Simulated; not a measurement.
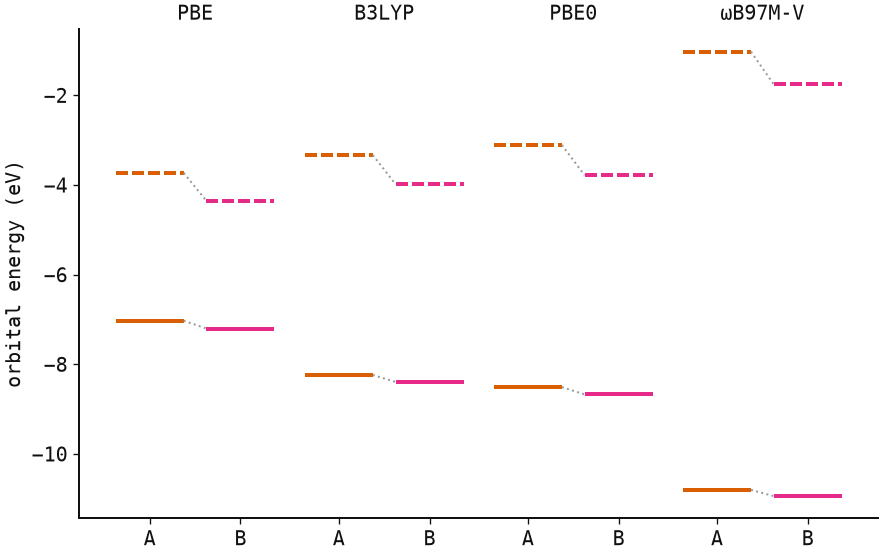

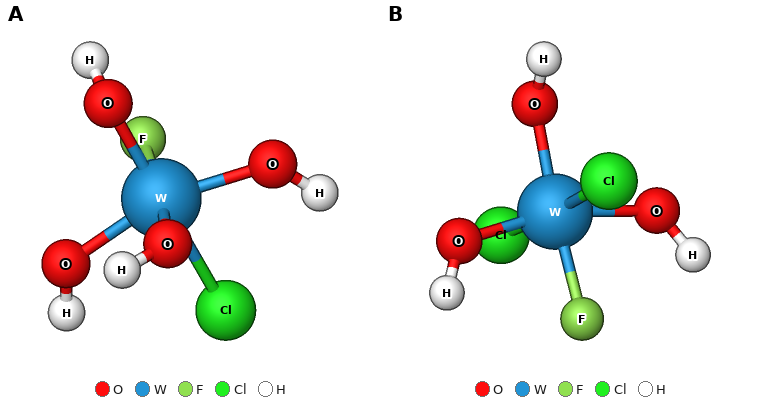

One change: A, WH₄O₄ClF (SMILES [OH][W]([OH])([OH])([OH])([F])[Cl]), becomes B, WH₃O₃Cl₂F (SMILES [OH][W]([OH])([OH])([F])([Cl])[Cl]). OH on W is replaced by Cl. HOMO (solid) and LUMO (dashed) computed in def2-TZVPP at PBE0-D4/def2-TZVP geometries, both minima by their frequencies, gas phase.

What does the change do to HOMO and LUMO?

PBE: the HOMO falls by 0.18 eV, the LUMO falls by 0.63 eV, and the separation goes from 3.30 to 2.85 eV. B3LYP: the HOMO falls by 0.15 eV, the LUMO falls by 0.65 eV, and the separation goes from 4.91 to 4.41 eV. PBE0: the HOMO falls by 0.16 eV, the LUMO falls by 0.68 eV, and the separation goes from 5.40 to 4.89 eV. ωB97M-V: the HOMO falls by 0.14 eV, the LUMO falls by 0.73 eV, and the separation goes from 9.78 to 9.19 eV.

Do the functionals agree on the effect?

They agree on the direction for both levels; the HOMO shift lies between −0.18 and −0.14 eV and the LUMO shift between −0.73 and −0.63 eV, while the separations themselves differ by up to 6.5 eV between functionals.

Caveats: core potentials past krypton; spin-orbit coupling is left out, and with W it can shift these values.
